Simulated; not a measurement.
# A look at 76SiO₂–24MgO (mol %) glass

A 76SiO₂–24MgO (mol %) glass at 2.49 g/cm³. 94 atoms were melted at 4000 K with the pair potential of Pedone and co-workers (2006) and cooled to 300 K at 50 K/ps. After that the atoms were relaxed with PBE in the fixed cell. The frame is the periodic cell; solids at its faces reach over the edge.

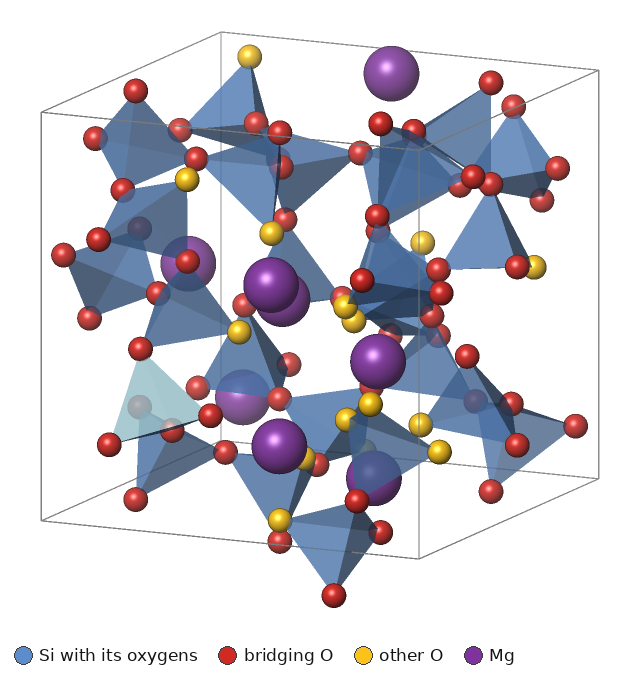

Each solid has a Si atom inside and that atom's oxygens at its corners. 44 of the 60 oxygens (red) bridge: they belong to two or more such atoms. The other 16 (yellow) don't. Neighbouring polyhedra share one corner each, never an edge. From a yellow oxygen the nearest Mg is 1.9 Å away on average, from a red one 3.3 Å: Mg sits where the network is cut.

Values given without a source come from calculations.

Measured cost: 1.7 min on 4 threads of Arm Neoverse V2, shared host (relaxation of atoms, PBE, Mg4Si13O30, 94 atoms, k-mesh 1×1×1, cutoff 420 eV).
